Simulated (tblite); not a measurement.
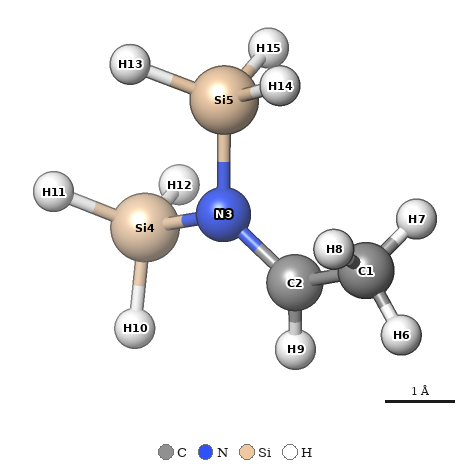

The input geometry (ball-and-stick view, seen at a tilt; atoms are numbered from 1 in the order of the input). Bond lengths as drawn: C–C 1.51 Å, C–H 1.09 to 1.10 Å, C–N 1.47 Å, H–Si 1.48 to 1.50 Å and N–Si 1.71 to 1.72 Å.

## C2H10NSi2: geometry relaxation (part 1 of 4)

System: C2H10NSi2, multiplicity 2, SMILES C[CH]N([SiH3])[SiH3].
Method: GFN2-xTB geometry optimisation, gas phase (tblite 0.8.0).

It belongs to a series of runs on one base structure; here: X = H replaced by N(SiH3)2.

## The input
```
{"job": {"kind": "relax", "xc": "GFN2-xTB", "basis": "xTB"}, "charge": 0, "multiplicity": 2}
C      2.109500    -0.796500     0.354400
C      0.622800    -1.038800     0.343800
N     -0.383700     0.021300     0.166300
Si    -2.076300    -0.276900     0.101100
Si    -0.159200     1.559600    -0.536700
H      2.622500    -1.688700     0.700400
H      2.458300    -0.563100    -0.657100
H      2.368400     0.032200     1.033300
H      0.311700    -2.067300     0.562400
H     -2.332900    -1.552700     0.842600
H     -2.846700     0.792600     0.777800
H     -2.516600    -0.465000    -1.295400
H     -1.034700     2.589200     0.090300
H      1.254100     1.971900    -0.328400
H     -0.401400     1.490100    -2.004000
```

The first line tells a small driver script what to run in tblite; the rest is the geometry in Å.

Hardware: 1 CPU thread, shared host.

Run as:
```bash
OMP_NUM_THREADS=1 python <driver script> task.json out
```

## Output
```
step      E/eV     max force
  0    -427.93059    3.300
  1    -428.13824    0.895
  2    -428.18009    0.579
  3    -428.22077    0.634
  4    -428.26381    0.614
  5    -428.30110    0.422
  6    -428.31674    0.307
  7    -428.32782    0.303
  8    -428.33548    0.187
  9    -428.34185    0.204
 10    -428.34869    0.204
 11    -428.35640    0.271
 12    -428.36459    0.267
 13    -428.37214    0.209
 14    -428.37792    0.173
 15    -428.38162    0.140
 16    -428.38410    0.119
 17    -428.38601    0.096
 18    -428.38762    0.096
 19    -428.38906    0.100
 20    -428.39027    0.080
 21    -428.39132    0.087
 22    -428.39241    0.094
 23    -428.39357    0.115
 24    -428.39458    0.082
 25    -428.39528    0.058
 26    -428.39577    0.057
 27    -428.39621    0.069
 28    -428.39667    0.071
 29    -428.39703    0.049
 30    -428.39729    0.053
 31    -428.39762    0.052
 32    -428.39819    0.103
 33    -428.39909    0.142
 34    -428.40012    0.128
 35    -428.40090    0.059
 36    -428.40145    0.058
 37    -428.40206    0.084
 38    -428.40316    0.144
 39    -428.40465    0.167
 40    -428.40616    0.129
 41    -428.40764    0.117
 42    -428.40934    0.132
 43    -428.41143    0.177
 44    -428.41387    0.161
 45    -428.41574    0.145
 46    -428.41624    0.181
 47    -428.41800    0.094
 48    -428.41935    0.109
 49    -428.42169    0.133
 50    -428.42389    0.107
 51    -428.42619    0.126
 52    -428.42853    0.128
 53    -428.43173    0.141
 54    -428.43526    0.164
 55    -428.43155    0.261
 56    -428.44040    0.165
 57    -428.44231    0.129
 58    -428.44540    0.101
 59    -428.44798    0.108
 60    -428.45186    0.123
 61    -428.45583    0.092
 62    -428.45736    0.129
 63    -428.45885    0.093
 64    -428.45993    0.076
 65    -428.46103    0.075
 66    -428.46282    0.099
 67    -428.46472    0.079
 68    -428.46622    0.074
 69    -428.46690    0.046
 70    -428.46729    0.050
 71    -428.46766    0.048
 72    -428.46799    0.060
 73    -428.46832    0.041
 74    -428.46871    0.048
 75    -428.46919    0.048
 76    -428.46943    0.035
 77    -428.46967    0.029
 78    -428.46981    0.025
 79    -428.46991    0.026
 80    -428.47000    0.025
 81    -428.47015    0.033
 82    -428.47038    0.047
 83    -428.47072    0.060
 84    -428.47116    0.066
 85    -428.47166    0.066
 86    -428.47215    0.055
 87    -428.47266    0.052
 88    -428.47313    0.047
 89    -428.47349    0.044
 90    -428.47375    0.036
 91    -428.47396    0.035
 92    -428.47418    0.031
 93    -428.47437    0.028
 94    -428.47449    0.029
 95    -428.47458    0.021
 96    -428.47464    0.019
 97    -428.47473    0.020
 98    -428.47482    0.025
 99    -428.47493    0.026
100    -428.47501    0.019
101    -428.47506    0.015
102    -428.47511    0.016
103    -428.47517    0.021
104    -428.47524    0.021
105    -428.47530    0.015
106    -428.47533    0.009
```

## Trajectory as extended XYZ (Å, eV, eV/Å), 53 of the 107 frames kept, from step=0 to step=106
```
15
Properties=species:S:1:pos:R:3:forces:R:3 step=0 energy=-427.93059
C     2.1095   -0.7965    0.3544   -0.9600   0.3800   0.0560
C     0.6228   -1.0388    0.3438   -0.9850   1.1420  -0.0140
N    -0.3837    0.0213    0.1663    2.0040  -2.5270   0.7000
Si   -2.0763   -0.2769    0.1011   -1.2220  -1.3060   0.5440
Si   -0.1592    1.5596   -0.5367    1.2470   1.5400  -0.6130
H     2.6225   -1.6887    0.7004   -0.0890  -0.0500  -0.0270
H     2.4583   -0.5631   -0.6571    0.1110   0.1550   0.1270
H     2.3684    0.0322    1.0333   -0.0200  -0.1410  -0.3390
H     0.3117   -2.0673    0.5624   -0.3500   0.9400  -0.1850
H    -2.3329   -1.5527    0.8426    0.1680   0.4490  -0.2730
H    -2.8467    0.7926    0.7778    0.2970  -0.1920  -0.2270
H    -2.5166   -0.4650   -1.2954   -0.0070   0.0960   0.1580
H    -1.0347    2.5892    0.0903    0.2170  -0.4410  -0.1740
H     1.2541    1.9719   -0.3284   -0.3930  -0.1370  -0.0440
H    -0.4014    1.4901   -2.0040   -0.0190   0.0920   0.3100
15
Properties=species:S:1:pos:R:3:forces:R:3 step=2 energy=-428.18009
C     2.0844   -0.7895    0.3548   -0.1980   0.0250  -0.0400
C     0.6064   -1.0196    0.3465    0.0860   0.0830   0.1290
N    -0.3497   -0.0227    0.1766   -0.2760   0.2490  -0.1740
Si   -2.0956   -0.3101    0.1152    0.2340  -0.2860   0.0840
Si   -0.1280    1.5836   -0.5466    0.2860  -0.3000   0.0660
H     2.6159   -1.6864    0.6981   -0.3190   0.1720  -0.0980
H     2.4606   -0.5581   -0.6524   -0.0310   0.1310   0.1250
H     2.3677    0.0299    1.0242   -0.0500   0.0410  -0.1490
H     0.3002   -2.0379    0.5564   -0.3870   0.4210  -0.0900
H    -2.3294   -1.5446    0.8373   -0.0010  -0.2300   0.1060
H    -2.8372    0.7868    0.7709    0.2660  -0.1660  -0.1660
H    -2.5175   -0.4624   -1.2906   -0.0370   0.0340   0.1450
H    -1.0284    2.5757    0.0854    0.1630  -0.3490  -0.1030
H     1.2482    1.9698   -0.3292    0.2640   0.0670   0.0290
H    -0.4020    1.4936   -1.9959    0.0010   0.1080   0.1360
15
Properties=species:S:1:pos:R:3:forces:R:3 step=4 energy=-428.26381
C     2.0583   -0.7821    0.3516    0.3420   0.1510  -0.0410
C     0.6013   -1.0010    0.3581   -0.1370   0.1780   0.0210
N    -0.3538   -0.0238    0.1671   -0.2980   0.5010  -0.1850
Si   -2.0864   -0.3482    0.1276    0.1800   0.2810  -0.2260
Si   -0.0901    1.5710   -0.5461   -0.1600  -0.2200   0.0440
H     2.5863   -1.6727    0.6895   -0.1810  -0.0830   0.0130
H     2.4586   -0.5443   -0.6412   -0.1080   0.1100  -0.1250
H     2.3631    0.0333    1.0083   -0.0550   0.1930   0.0710
H     0.2611   -1.9914    0.5466   -0.3610  -0.3160   0.0690
H    -2.3278   -1.5625    0.8449   -0.0210  -0.5440   0.2830
H    -2.8099    0.7699    0.7539    0.1810  -0.1170  -0.0500
H    -2.5211   -0.4588   -1.2762   -0.0260  -0.0610   0.0920
H    -1.0114    2.5396    0.0747    0.1140  -0.2070  -0.0050
H     1.2691    1.9745   -0.3269    0.4730   0.0770   0.0630
H    -0.4018    1.5043   -1.9811    0.0570   0.0580  -0.0250
15
Properties=species:S:1:pos:R:3:forces:R:3 step=6 energy=-428.31674
C     2.0487   -0.7678    0.3475    0.0630   0.0770   0.0190
C     0.5876   -0.9792    0.3692   -0.1100  -0.0550  -0.0030
N    -0.3650   -0.0070    0.1528    0.0290   0.0590   0.0260
Si   -2.0757   -0.3724    0.1300   -0.1240  -0.0100  -0.0370
Si   -0.0606    1.5583   -0.5464    0.0700   0.2730  -0.1220
H     2.5539   -1.6674    0.6838   -0.0350  -0.1230   0.0490
H     2.4516   -0.5269   -0.6408   -0.1310   0.0670  -0.2180
H     2.3570    0.0473    1.0001   -0.0270   0.1840   0.1510
H     0.2121   -1.9654    0.5415   -0.0870  -0.2090   0.0660
H    -2.3256   -1.5999    0.8625    0.0950  -0.1540   0.0500
H    -2.7790    0.7513    0.7387    0.0210   0.0330   0.1020
H    -2.5257   -0.4600   -1.2612   -0.0450  -0.1480  -0.0660
H    -0.9924    2.5006    0.0669   -0.0100   0.0270   0.1240
H     1.3066    1.9805   -0.3224    0.1790  -0.0430   0.0140
H    -0.3980    1.5160   -1.9715    0.1110   0.0230  -0.1520
15
Properties=species:S:1:pos:R:3:forces:R:3 step=8 energy=-428.33548
C     2.0486   -0.7592    0.3474   -0.1730  -0.0190   0.0250
C     0.5781   -0.9771    0.3725    0.0130  -0.0570  -0.0150
N    -0.3685    0.0038    0.1491    0.0690  -0.0840   0.0280
Si   -2.0785   -0.3808    0.1289   -0.0540  -0.1180   0.0720
Si   -0.0469    1.5693   -0.5534    0.1180   0.1150  -0.0530
H     2.5410   -1.6717    0.6845   -0.0200   0.0900  -0.0230
H     2.4399   -0.5174   -0.6529   -0.1630   0.0080   0.0400
H     2.3528    0.0622    1.0062   -0.0650  -0.0430  -0.0210
H     0.1921   -1.9690    0.5440    0.0770   0.0860   0.0150
H    -2.3183   -1.6209    0.8707    0.1280   0.0760  -0.0830
H    -2.7682    0.7477    0.7409   -0.0250   0.0320   0.1100
H    -2.5303   -0.4706   -1.2610   -0.0490  -0.1570  -0.0640
H    -0.9872    2.4909    0.0729   -0.0140   0.0940   0.1140
H     1.3301    1.9795   -0.3203    0.0240  -0.0660  -0.0220
H    -0.3891    1.5215   -1.9788    0.1330   0.0430  -0.1240
15
Properties=species:S:1:pos:R:3:forces:R:3 step=10 energy=-428.34869
C     2.0390   -0.7538    0.3488   -0.1210  -0.0340  -0.0060
C     0.5710   -0.9783    0.3734   -0.0150   0.0590  -0.0210
N    -0.3685    0.0093    0.1471   -0.0550   0.0100  -0.0610
Si   -2.0829   -0.3909    0.1307    0.0850   0.0720  -0.0160
Si   -0.0320    1.5834   -0.5615   -0.0580  -0.1470   0.0690
H     2.5304   -1.6688    0.6836    0.0130   0.1370  -0.0460
H     2.4182   -0.5098   -0.6591   -0.1360  -0.0100   0.1520
H     2.3443    0.0702    1.0096   -0.0930  -0.1310  -0.0950
H     0.1827   -1.9692    0.5479    0.0920   0.1100   0.0100
H    -2.3035   -1.6335    0.8720    0.1030   0.0700  -0.0680
H    -2.7619    0.7466    0.7509   -0.0070  -0.0620   0.0480
H    -2.5373   -0.4910   -1.2647   -0.0210  -0.1340   0.0590
H    -0.9835    2.4906    0.0858    0.0890   0.0370   0.0160
H     1.3511    1.9741   -0.3203   -0.0270  -0.0480  -0.0370
H    -0.3716    1.5291   -1.9935    0.1500   0.0700  -0.0040
15
Properties=species:S:1:pos:R:3:forces:R:3 step=12 energy=-428.36459
C     2.0171   -0.7489    0.3502    0.0550   0.0020  -0.0270
C     0.5589   -0.9745    0.3731   -0.0910   0.1000   0.0030
N    -0.3716    0.0154    0.1400   -0.1390   0.1010  -0.1010
Si   -2.0834   -0.3986    0.1316    0.0780   0.2000  -0.1150
Si   -0.0166    1.5918   -0.5670   -0.1540  -0.1980   0.0910
H     2.5183   -1.6555    0.6791    0.0570  -0.0070  -0.0180
H     2.3802   -0.5001   -0.6568   -0.0140   0.0270   0.0040
H     2.3258    0.0713    1.0073   -0.0700  -0.0120  -0.0070
H     0.1771   -1.9610    0.5538   -0.0160  -0.0380   0.0340
H    -2.2757   -1.6438    0.8682    0.0650   0.0120  -0.0070
H    -2.7542    0.7396    0.7674   -0.0040  -0.1220  -0.0170
H    -2.5479   -0.5280   -1.2640    0.0050  -0.0780   0.1520
H    -0.9705    2.4926    0.1029    0.1800  -0.0300  -0.0920
H     1.3749    1.9629   -0.3233   -0.0920  -0.0380  -0.0370
H    -0.3366    1.5449   -2.0117    0.1400   0.0820   0.1360
15
Properties=species:S:1:pos:R:3:forces:R:3 step=14 energy=-428.37792
C     1.9988   -0.7451    0.3499    0.0790   0.0270  -0.0240
C     0.5436   -0.9665    0.3735   -0.0270  -0.0240   0.0390
N    -0.3806    0.0232    0.1287   -0.0260  -0.0190  -0.0170
Si   -2.0813   -0.3966    0.1273   -0.0720   0.0160  -0.0340
Si   -0.0100    1.5890   -0.5672   -0.0140   0.0010  -0.0090
H     2.5117   -1.6443    0.6737    0.0370  -0.0940  -0.0100
H     2.3472   -0.4899   -0.6549    0.0880   0.0570  -0.1370
H     2.3055    0.0716    1.0049   -0.0180   0.1100   0.0820
H     0.1716   -1.9537    0.5607   -0.1080  -0.0710   0.0360
H    -2.2467   -1.6486    0.8627    0.0450   0.0340   0.0080
H    -2.7489    0.7265    0.7809   -0.0600  -0.0460  -0.0190
H    -2.5570   -0.5651   -1.2544   -0.0190  -0.0240   0.0610
H    -0.9480    2.4935    0.1118    0.1220   0.0080  -0.0900
H     1.3867    1.9499   -0.3287   -0.1090  -0.0370  -0.0120
H    -0.2970    1.5640   -2.0182    0.0800   0.0620   0.1260
15
Properties=species:S:1:pos:R:3:forces:R:3 step=16 energy=-428.38410
C     1.9954   -0.7422    0.3481    0.0090   0.0190  -0.0170
C     0.5367   -0.9649    0.3759    0.0600  -0.0780   0.0270
N    -0.3862    0.0249    0.1229    0.0490  -0.1040   0.0320
Si   -2.0837   -0.3945    0.1238   -0.0620  -0.0860   0.0540
Si   -0.0086    1.5860   -0.5669    0.0640   0.0280  -0.0130
H     2.5113   -1.6438    0.6702   -0.0080   0.0000  -0.0410
H     2.3387   -0.4825   -0.6605    0.0680   0.0320  -0.0290
H     2.2956    0.0768    1.0077   -0.0060   0.0320   0.0130
H     0.1636   -1.9537    0.5657   -0.0730   0.0110   0.0190
H    -2.2318   -1.6477    0.8607    0.0250   0.0260   0.0240
H    -2.7512    0.7183    0.7855   -0.0980   0.0230  -0.0020
H    -2.5623   -0.5822   -1.2470   -0.0560  -0.0080  -0.0540
H    -0.9312    2.4953    0.1099    0.0160   0.0820  -0.0280
H     1.3847    1.9423   -0.3316   -0.0100  -0.0170   0.0230
H    -0.2755    1.5759   -2.0135    0.0210   0.0390  -0.0090
15
Properties=species:S:1:pos:R:3:forces:R:3 step=18 energy=-428.38762
C     1.9949   -0.7391    0.3459   -0.0160  -0.0070  -0.0100
C     0.5361   -0.9685    0.3788    0.0270  -0.0190  -0.0170
N    -0.3875    0.0207    0.1209    0.0050  -0.0290   0.0020
Si   -2.0884   -0.3971    0.1243    0.0170  -0.0110   0.0150
Si   -0.0049    1.5849   -0.5670    0.0040  -0.0530   0.0360
H     2.5107   -1.6433    0.6653    0.0030   0.0570  -0.0470
H     2.3376   -0.4759   -0.6656    0.0250   0.0110   0.0710
H     2.2889    0.0819    1.0102   -0.0020  -0.0470  -0.0500
H     0.1539   -1.9543    0.5704    0.0020   0.0220   0.0170
H    -2.2210   -1.6471    0.8621   -0.0030  -0.0360   0.0630
H    -2.7591    0.7146    0.7880   -0.0770   0.0030  -0.0240
H    -2.5695   -0.5935   -1.2459   -0.0480   0.0060  -0.0310
H    -0.9199    2.5021    0.1070   -0.0110   0.0770  -0.0110
H     1.3846    1.9367   -0.3314    0.0820   0.0040   0.0490
H    -0.2607    1.5860   -2.0121   -0.0080   0.0210  -0.0650
15
Properties=species:S:1:pos:R:3:forces:R:3 step=20 energy=-428.39027
C     1.9930   -0.7369    0.3433   -0.0110  -0.0200  -0.0030
C     0.5365   -0.9724    0.3798   -0.0450   0.0330  -0.0540
N    -0.3882    0.0153    0.1193   -0.0480   0.0580  -0.0260
Si   -2.0917   -0.4006    0.1257    0.0210   0.0280  -0.0280
Si   -0.0008    1.5815   -0.5651   -0.0160  -0.0130   0.0120
H     2.5105   -1.6396    0.6581    0.0420   0.0100  -0.0150
H     2.3384   -0.4692   -0.6654   -0.0030   0.0120   0.0430
H     2.2835    0.0834    1.0090    0.0090  -0.0390  -0.0260
H     0.1459   -1.9533    0.5756    0.0560  -0.0190   0.0270
H    -2.2124   -1.6492    0.8678   -0.0190  -0.0390   0.0620
H    -2.7706    0.7112    0.7881   -0.0330  -0.0400  -0.0510
H    -2.5787   -0.6022   -1.2464   -0.0170   0.0170   0.0420
H    -0.9108    2.5124    0.1035    0.0130   0.0170  -0.0240
H     1.3900    1.9322   -0.3277    0.0590  -0.0040   0.0500
H    -0.2491    1.5956   -2.0148   -0.0080  -0.0010  -0.0100
15
Properties=species:S:1:pos:R:3:forces:R:3 step=22 energy=-428.39241
C     1.9907   -0.7370    0.3411   -0.0040  -0.0110   0.0010
C     0.5347   -0.9738    0.3765   -0.0400   0.0200  -0.0580
N    -0.3910    0.0137    0.1170   -0.0250   0.0520  -0.0180
Si   -2.0935   -0.4030    0.1259   -0.0260  -0.0300   0.0060
Si    0.0020    1.5788   -0.5631    0.0310   0.0810  -0.0370
H     2.5138   -1.6364    0.6516    0.0330  -0.0410   0.0100
H     2.3407   -0.4636   -0.6622   -0.0180   0.0160  -0.0370
H     2.2809    0.0815    1.0064    0.0120   0.0020   0.0350
H     0.1444   -1.9531    0.5812    0.0580  -0.0170   0.0240
H    -2.2084   -1.6520    0.8765   -0.0170   0.0250   0.0160
H    -2.7827    0.7062    0.7834   -0.0100  -0.0400  -0.0480
H    -2.5868   -0.6060   -1.2443   -0.0020   0.0080   0.0500
H    -0.9037    2.5218    0.0983    0.0240  -0.0220  -0.0240
H     1.3968    1.9286   -0.3209   -0.0210  -0.0260   0.0360
H    -0.2424    1.6022   -2.0167    0.0030  -0.0170   0.0440
```

The GFN2-xTB geometry optimisation behind this (15 atoms in its input) took 0.93 s on one thread of Arm Neoverse N1, with a peak memory of 0.18 GiB. The machine was shared, so the time is rough.
